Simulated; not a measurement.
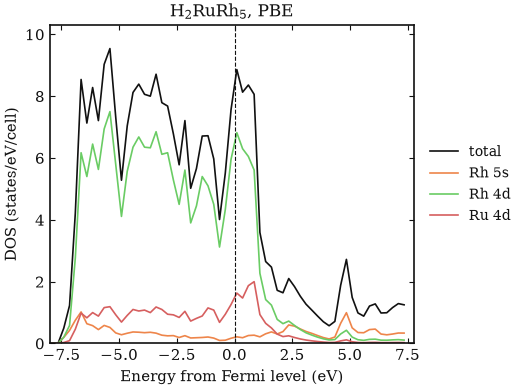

(Drawn from a calculation with the program.)

Density of states. Energies are counted from the Fermi level. The partial curves are projected on Löwdin-orthogonalised atomic shells.

Input of the run:

```
crystal:
  lattice:
    - [4.601701, -0.005911, 0.004955]
    - [-2.30597, 4.006605, -0.026066]
    - [-2.298163, 1.313354, 4.104663]
  atoms:
    - { symbol: H, position: [0.988757, 0.992985, 0.977915] }
    - { symbol: H, position: [0.498923, 0.530484, 0.469259] }
    - { symbol: Rh, position: [0.851472, 0.71813, 0.770256] }
    - { symbol: Ru, position: [0.251736, 0.36767, 0.77987] }
    - { symbol: Rh, position: [0.637287, 0.110428, 0.743702] }
    - { symbol: Rh, position: [0.117862, 0.226515, 0.250461] }
    - { symbol: Rh, position: [0.721411, 0.590588, 0.252578] }
    - { symbol: Rh, position: [0.405573, 0.869144, 0.269399] }
kpoints:
  mp_grid: { grid: [5, 5, 5], shift: [0.0, 0.0, 0.5] }
magnetization:
  spin_polarized: false
scf:
  occupations: { method: fermi_dirac, width: 0.1061 }
  lower_state_search: "off"
  max_iter: 200
hamiltonian:
  pseudopotentials: { kind: paw }
  xc: pbe
total_charge: 1
basis:
  ecutwfc: 420
  fft_grid_basis: typed
output:
  forces: true
  stress: true
  eigenvalues: true
  populations: true
  elf: true
  write_potential: true
  volumetric_format: npy
  dos:
    e_range: [-12, 8]
    de: 0.05
    projected: { site_lists: { H: [H], Rh: [Rh], Ru: [Ru] } }
checkpoint:
  read: saved_state
```

### What is the density of states at the Fermi level?

It is a metal. The density of states at the Fermi level is about 8.2 per eV and cell (mean within 0.25 eV), or 1 per atom.

### What carries the states at the Fermi level?

By projected weight, the states within 0.3 eV of the Fermi level are Rh 4d (80 %) and Ru 4d (20 %).

### Where is the centre of the Rh 4d band?

Over the range shown, the centre of the Rh 4d weight lies 2.8 eV below the Fermi level, and about 80 % of the shell is filled.

The atoms aren't at rest in this cell (largest force 6.9 eV/Å), so the relaxed material can differ. The cell carries a charge of +1 e on a uniform background.

Cost: the run behind this (8 atoms in its input) took 9.6 s of wall time on 2 threads (processor not recorded). The program was a development build.
